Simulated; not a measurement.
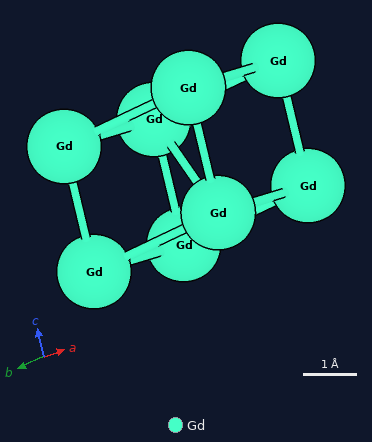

**Figure 1.** The input geometry (ball-and-stick view of the cell of the calculation, seen at an oblique angle). An atom can appear more than once, as a periodic image. Near neighbours in the periodic cell (some may lie outside the picture): Gd has 8 Gd at 2.81 Å.

Run report: Gd, single-point calculation

- system: Gd (Im-3m, 1 atom in the cell)
- method: DFT, PBEsol, all-electron LAPW, spin-polarised

**Input**
```yaml
crystal:
  lattice:
    - [-1.6208815873, 1.6208815873, 1.6208815873]
    - [1.6208815873, -1.6208815873, 1.6208815873]
    - [1.6208815873, 1.6208815873, -1.6208815873]
  atoms:
    - { symbol: Gd, position: [0.0, 0.0, 0.0], spin: 7.0 }
magnetization:
  spin_polarized: true
kpoints:
  mp_grid: { grid: [14, 14, 14] }
scf:
  occupations: { method: fermi_dirac, width: 0.3 }
hamiltonian:
  xc: pbesol
  pseudopotentials: { kind: all_electron, lapw: { basis_error: 0.001 } }
output:
  forces: true
  stress: true
  eigenvalues: true
  populations: true
```

Hardware: 1 thread of Arm Neoverse V1, 112 GiB of memory available, shared host.

Launch command:
```bash
dft run input.yaml --threads 1 --pin off --max-ram 3072MiB --backend cpu --events-out ev --progress --plain --runs-dir out
```

**The program's output**
```
Gd: projections on atomic orbitals take those of the free atom 1s2 2s2 2p6 3s2 3p6 3d10 4s2 4p6 4d10 4f7 5s2 5p6 5d1 6s2, of charge +0.00 (hamiltonian.pseudopotentials.projection_atoms)
LAPW: plane waves up to 8.667 Å⁻¹, error target 1.0e-3 eV per atom; small_component_spin mean_spin; Gd in spheres of 1.404 Å, 36 of its electrons in bands, Dirac shells [] (how accurate: hamiltonian.pseudopotentials.lapw.basis_error, Limitations)
band count auto-derived: 27 (N_el = 36.0; filled up to band 18; 26 by the electrons, moments and atoms)
Engine: dft, aarch64-unknown-linux-gnu
Pseudopotentials: kind: all_electron
Pseudopotential: Gd, LAPW, valence charge 36, lapw/all_electron/scalar/gaussian/Gd, Koelling and Harmon's equation, gaussian nucleus
Functional definition: PBEsol
  exchange = pbesol_x
  correlation = pbesol_c
Crystal: 1 atoms, lattice volume = 17.034 Å³
Basis set: ecut = 286.1878964854991 eV, 177 PW (Γ), exchange–correlation at level 2
Bands: 27, of which v1, the nominal top of the filled ones, is band 18 counted from 1 (17 counted from 0)
Symmetry: 48 space group operations
Space group: Im-3m (ITA 229), of the structure as read, at distance tolerance 2.6e-5 Å
Magnetic group: BNS 229.140 (UNI 1642), of the structure as read, at distance tolerance 2.6e-5 Å
k-points: 104 of 2744
Non-local potential: Gd, projectors of the file, none
Initial density: superposition of atomic densities (chi_scale 0.1, normalization cell)
Starting moments: Σ|m| = 7 μB on 1 of 1 site
Initial wavefunctions: plane waves of lowest kinetic energy (no species holds an atomic orbital)
Functional: x = pbesol(κ = 0.804, μ = 0.12345679012345678), c = pbesol(β = 0.046)
iter 1 solved again at ethr=1.02e-5 eV; its pass at ethr=1.00e-1 eV (dr2=3.66e-3 eV) is discarded
SCF iter   1: F=—  HF=-306587.675524 eV  |F-HF|=—  |Δ(HF+E_count)|=         —  Δρ=6.13e-3 (↑6.13e-3 ↓2.63e-3)  dr2=3.72e-3  dr2_m=2.30e-3  M=6.949 μB ∫|m|=6.949 μB  β_m=0.65  ethr=1.02e-5  ⟨swp⟩=3.8  Hψ=38877  notcnv=0
Mixer restart at iter 1: flushing history
preconditioner: auto → Kerker (q_TF=auto, 3.091 Å⁻¹)  [metal: Δε(μ)=0.006 eV  Ē_g=15.431 eV  σ=0.300 eV  W_gap=0.01  n_scr=12 (ndim 8)  ℏωp=36.0 eV  f_vac=0.000  D(μ)=1.48/eV (n_scr^D=18)]
spin=Collinear: Kerker preconditioning applied to the charge; magnetization (m = ρ↑ − ρ↓) channel mixes plain (no charge-response kernel on spin).
iter 2 solved again at ethr=1.52e-7 eV; its pass at ethr=1.02e-5 eV (dr2=5.47e-5 eV) is discarded
SCF iter   2: F=—  HF=-306587.643544 eV  |F-HF|=—  |Δ(HF+E_count)|=   3.20e-2  Δρ=1.91e-3 (↑1.20e-3 ↓1.91e-3)  dr2=5.46e-5  dr2_m=3.34e-4  M=7.000 μB ∫|m|=7.000 μB  β_m=0.49  ethr=1.52e-7  ⟨swp⟩=2.1  Hψ=29492  notcnv=0
SCF iter   3: F=—  HF=-306587.636668 eV  |F-HF|=—  |Δ(HF+E_count)|=   6.88e-3  Δρ=1.44e-3 (↑1.44e-3 ↓1.09e-3)  dr2=2.77e-4  dr2_m=1.87e-4  M=7.010 μB ∫|m|=7.010 μB  β_m=0.46  ethr=1.52e-7  ⟨swp⟩=3.0  Hψ=19255  notcnv=0
SCF iter   4: F=—  HF=-306587.634583 eV  |F-HF|=—  |Δ(HF+E_count)|=         —  Δρ=1.12e-3 (↑1.07e-3 ↓1.12e-3)  dr2=1.86e-5  dr2_m=1.81e-4  M=7.031 μB ∫|m|=7.031 μB  β_m=0.67  ethr=1.52e-7  ⟨swp⟩=3.0  Hψ=19020  notcnv=0
the basis was enlarged: its passes take 402.9 KiB over the memory plan, 2 of 2 planned eigensolver slots
SCF iter   5: F=—  HF=-306587.635006 eV  |F-HF|=—  |Δ(HF+E_count)|=   4.23e-4  Δρ=5.20e-4 (↑4.95e-4 ↓5.20e-4)  dr2=8.31e-6  dr2_m=3.84e-5  M=7.047 μB ∫|m|=7.047 μB  β_m=0.84  ethr=5.17e-8  ⟨swp⟩=3.0  Hψ=18436  notcnv=0
SCF iter   6: F=—  HF=-306587.635130 eV  |F-HF|=—  |Δ(HF+E_count)|=   1.25e-4  Δρ=4.43e-5 (↑4.34e-5 ↓4.43e-5)  dr2=4.57e-7  dr2_m=2.07e-7  M=7.060 μB ∫|m|=7.060 μB  β_m=0.86  ethr=2.31e-8  ⟨swp⟩=3.0  Hψ=18505  notcnv=0
SCF iter   7: F=—  HF=-306587.635131 eV  |F-HF|=—  |Δ(HF+E_count)|=   8.51e-7  Δρ=1.32e-5 (↑1.13e-5 ↓1.32e-5)  dr2=9.24e-8  dr2_m=4.85e-9  M=7.061 μB ∫|m|=7.061 μB  β_m=0.93  ethr=1.27e-9  ⟨swp⟩=2.6  Hψ=17006  notcnv=0
SCF iter   8: F=—  HF=-306587.635131 eV  |F-HF|=—  |Δ(HF+E_count)|=   2.88e-7  Δρ=5.39e-6 (↑3.88e-6 ↓5.39e-6)  dr2=1.64e-8  dr2_m=2.29e-10  M=7.061 μB ∫|m|=7.061 μB  β_m=0.97  ethr=2.57e-10  ⟨swp⟩=2.2  Hψ=16756  notcnv=0
SCF iter   9: F=-306587.635132 eV  HF=-306587.635132 eV  |F-HF|=4.01e-8  |Δ(HF+E_count)|=   1.16e-7  Δρ=3.19e-6 (↑1.69e-6 ↓3.19e-6)  dr2=1.19e-9  dr2_m=6.35e-10  M=7.061 μB ∫|m|=7.061 μB  ethr=4.54e-11  ⟨swp⟩=2.4  Hψ=16798  notcnv=0
SCF 1 converged in 9 iterations: F = -306587.635132 eV  dr2 = 1.19e-9
SCF converged after 9 iterations
Magnetization: 7.0611 μB (21.5305 up, 14.4695 down)
Absolute magnetization: 7.0611 μB (∫|ρ↑−ρ↓|)
Spin contamination: 0.0730 ħ² per cell (⟨S²⟩ above its minimum at these occupations)
Per-site moments (μB) at R_I (Å): [(6.9480920330436895, 1.403724610211109)]
Free energy (F): -306587.635132 eV
Harris-Foulkes:  -306587.635132 eV  (|F-HF|=4.01e-8)
Internal energy: -306587.183385 eV  (E = F + TS)
E sigma→0 (E₀):  -306587.409258 eV
Entropy (-TS):   -0.451747 eV (-451.747 meV/atom)
Fermi energy:    28.500814 eV
--- Per-component energies (eV) ---
  E_band       = -2924.396862
  E_kinetic    = 333247.136655
  E_xc         = -6706.551906
  E_electrostatic = -633127.768134  (all electrons and nuclei)
  E_smearing   = -0.451747  (= −TS)
  E_closure    = 0.000000  (closes the sum)
  E_atoms      = -306574.608326  (free atoms, spherical and without spin; not in F)
  Σ components = -306587.635132   (vs F -306587.635132, Δ=0.00e0)
  Basis errors (estimates in eV, not in F): energy 2.6e-4 per atom: plane waves 2.2e-4 (1.1e-4 summed), levels above the bands 2.5e-22, relativity 2.1e-7, radial functions 4.2e-5, core shells 2.8e-11; eigenvalues (radial functions only) 2.6e-6; not estimated: angular momenta, meshes, grids; target (lapw.basis_error) 1.0e-3; muffin-tin radii Gd 1.404 Å
--- Forces (eV/Å), atoms counted from 1 ---
  atom   1  Gd    -0.00000000     0.00000000     0.00000000
  max |Σ_I F_I| component: 5.42e-31 eV/Å
--- Stress (GPa, compression-positive) ---
       54.746607       0.000000       0.000000
        0.000000      54.746607       0.000000
        0.000000       0.000000      54.746607
  P = ⅓ Tr σ = 54.7466 GPa (547.466 kbar)
--- Band table (eV; the first three rows and the last of 208) ---
  k-point 0 ↑: bands = ["-334.4827", "-241.6495", "-241.6495", "-241.6495", "-113.3555", "-113.3555", "-113.3555", "-113.3472", "-113.3472", "-16.2867", "8.6814", "8.6814", "8.6814", "24.0975", "24.7642", "24.7642", "24.7642", "25.4765", "25.4765", "25.4765", "25.6751", "30.3978", "30.3978", "30.3978", "34.4732", "34.4732", "42.8340"]
  k-point 1 ↑: bands = ["-334.4827", "-241.6495", "-241.6495", "-241.6495", "-113.3555", "-113.3555", "-113.3555", "-113.3472", "-113.3472", "-16.2458", "8.4029", "8.6058", "8.6755", "24.4570", "24.7630", "24.7718", "24.7800", "25.4465", "25.4582", "25.4655", "25.6334", "30.1922", "30.3966", "30.7920", "34.0982", "34.4859", "43.1431"]
  k-point 2 ↑: bands = ["-334.4827", "-241.6495", "-241.6495", "-241.6495", "-113.3555", "-113.3555", "-113.3554", "-113.3473", "-113.3473", "-16.1296", "7.6738", "8.3997", "8.6587", "24.7414", "24.7917", "24.8277", "25.3021", "25.3838", "25.4254", "25.4392", "25.5781", "29.6613", "30.3298", "31.8976", "33.6257", "34.5537", "43.9592"]
  k-point 103 ↓: bands = ["-328.7404", "-235.9494", "-235.9494", "-235.9494", "-107.7149", "-107.7149", "-107.7149", "-107.7046", "-107.7046", "-11.6808", "7.8931", "7.8931", "7.8931", "24.5675", "24.5675", "29.6384", "30.0893", "30.0893", "30.0893", "30.6661", "30.6661", "30.6661", "41.1388", "41.1388", "41.1388", "43.4951", "43.4951"]
--- Löwdin populations: 1 site ---
  site symbol       q [e]    m [muB]
     0     Gd     63.9794     7.0671
  spilling = 0.000322 (of n_electrons = 64.000000)
```

**Results in brief**

```json
{"quantity": "outcome", "value": "converged"}
{"quantity": "space group (tolerance 0.01 Å)", "value": "Im-3m (229)"}
{"quantity": "electrons in bands (core shells apart)", "value": "36"}
{"quantity": "free energy", "value": "−306587.6351 eV"}
{"quantity": "Fermi energy", "value": "28.501 eV"}
{"quantity": "net moment of the cell", "value": "7.06 μB"}
{"quantity": "integrated absolute moment", "value": "7.06 μB"}
{"quantity": "pressure", "value": "54.75 GPa"}
{"quantity": "largest force (length of the vector)", "value": "under 0.001 eV/Å"}
{"quantity": "wall time", "value": "49 s"}
{"quantity": "peak memory", "value": "0.47 GiB"}
```

Settings chosen away from the usual ones: scf.occupations.method = "fermi_dirac", scf.occupations.width = 0.3. These settings are looser than, or depart from, a standard set-up, so the numbers are not reference values for this system.
